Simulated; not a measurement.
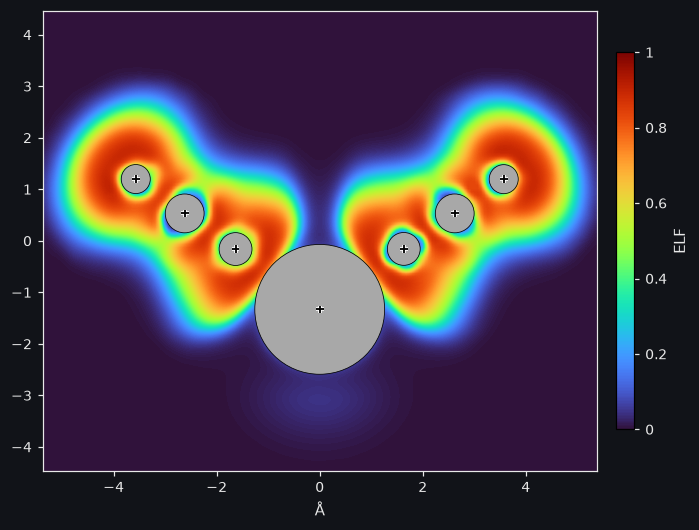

The electron localisation function on a plane through atoms (crosses mark nuclei in the plane; grey discs cover the cores).

These are results of an electronic-structure code, RKS PBE0-D4/def2-TZVPP, not measurements.

Candidates:
A. C$_{2}$H$_{8}$InNO (SMILES C[O][In]([CH3])[NH2])
B. C$_{4}$H$_{9}$ClFGaO (SMILES CC(C)(C)[O][Ga]([F])[Cl])
C. C$_{2}$Cl$_{2}$N$_{2}$O$_{2}$Zr (SMILES O=C=[N][Zr]([Cl])([Cl])[N]=C=O)

Q: Which candidate gave the map?

A: Candidate C: C$_{2}$Cl$_{2}$N$_{2}$O$_{2}$Zr on the plane of atoms N3, Zr4 and N7, which holds O, C, N and Zr. C–O (1.16 Å): the ELF peaks at about 0.85 between the atoms: a short, multiple covalent bond. C–N (1.21 Å): the ELF peaks at about 0.85 between the atoms: a multiple bond.

Time and hardware: 3 timed runs behind this (PBE0-D4/def2-TZVPP single point) took 4.8 to 9.5 s of wall time each, on one NVIDIA H100 GPU, with 2 threads of AMD EPYC 7R13 (where recorded). Some shared hosts and GPUs; development build.
